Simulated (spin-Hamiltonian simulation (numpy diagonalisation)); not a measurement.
# Energy levels of Mn²⁺ in a magnetic field

Levels of a spin Hamiltonian for Mn²⁺ with the field along z. Spin S = 5/2; g = 2.0081; D = 666 MHz; E = 66.6 MHz.

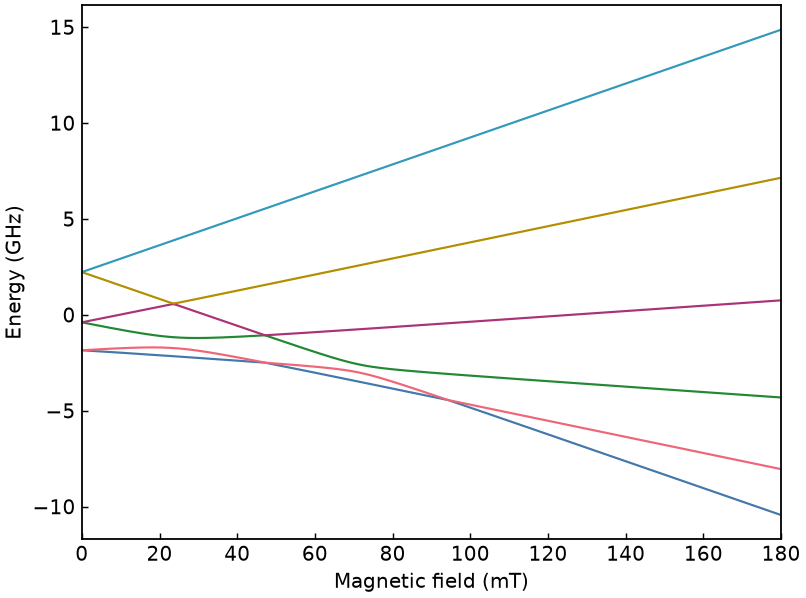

The diagram has 6 levels: 2S + 1 = 6 for the electron spin; the nucleus is left out. At zero field they fall into three groups between 0 and 4080 MHz above the lowest. The splitting is the zero-field splitting of the electron spin. No allowed transition of 9.5 GHz occurs in this range of field. Several levels cross or nearly cross as the Zeeman energy overtakes the zero-field splitting.

Unless a measurement is named, the values are calculated.
